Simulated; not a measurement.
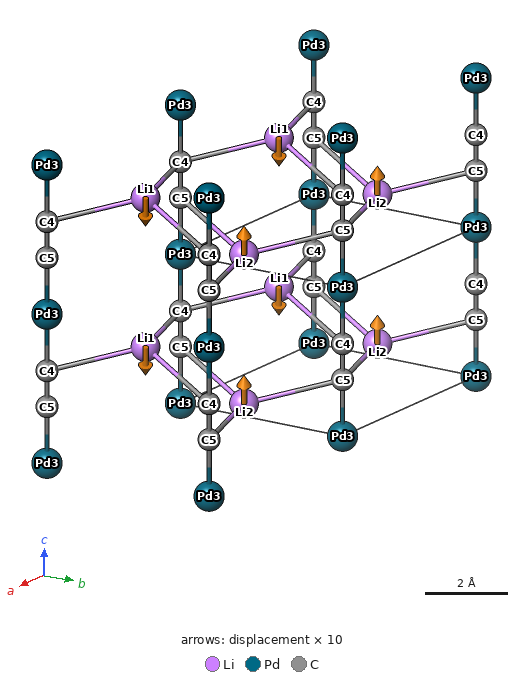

This is a relaxation of crystalline Li$_{2}$PdC$_{2}$ (a generated structure, set up in P-3m1) (coarse preliminary run). The starting structure is drawn; orange arrows show the displacements (the part carried along by the change of the cell is left out), 10 times their true length.

A ball-and-stick model of the cell of the calculation, repeated 2 × 1 × 2 with one cell outlined, seen from a free direction.

Method: DFT PBE, scalar-relativistic, plane waves, PAW.

Input
```yaml
crystal:
  lattice:
    - [4.2370045961, 0.0, 0.0]
    - [-2.118502298, 3.6693536161, 0.0]
    - [0.0, 0.0, 4.3528624862]
  atoms:
    - { symbol: Li, position: [0.6666666667, 0.3333333333, 0.72019821] }
    - { symbol: Li, position: [0.3333333333, 0.6666666667, 0.27980179] }
    - { symbol: Pd, position: [0.0, 0.0, 0.0] }
    - { symbol: C, position: [0.0, 0.0, 0.62019678] }
    - { symbol: C, position: [0.0, 0.0, 0.37980322] }
basis:
  ecutwfc: 420
kpoints:
  mp_grid: { grid: [6, 6, 6] }
hamiltonian:
  xc: pbe
scf:
  occupations: { method: gaussian, width: 0.1 }
output:
  forces: true
  stress: true
  eigenvalues: true
relax:
  adjacent_minimum: "off"
  f_tol: 0.05
  max_steps: 80
  cell: { stress_tol: 0.5 }
```

### Atoms of which element are displaced furthest, and by how much?

Lithium: up to 0.085 Å, against 0.000 Å for carbon.

### What did the optimiser do to the structure, and how much energy did it gain?

Over 8 accepted moves (10 points after the start) the energy falls by 6.819 eV per cell of the calculation. The largest force component goes from 21 to 0.011 eV/Å. Pressure: 61.83 GPa at the start and 0.00 GPa at the end. The SCF was repeated twice at an unchanged geometry on a basis and grid sized afresh for the cell, which shifted the energy by 70.1 meV per cell of the calculation at most. The largest moves relative to the cell, 0.085 Å, are those of Li1 and Li2. Li1 goes along −c. C and Pd stay in place. Cell: a = b 4.237 → 3.829 Å (−9.6 %), c 4.353 → 5.264 Å (+20.9 %). Volume −1.3 %. Some distances before and after: Pd3–C4 1.653 → 1.999 Å, Li1–C4 2.485 → 2.254 Å, C4–C5 1.046 → 1.265 Å. The space group stays P-3m1 (No. 164).

The PBE cell relaxation behind this (5 atoms in its input) took 41 s of wall time on one thread (processor not recorded). The program was a development build.
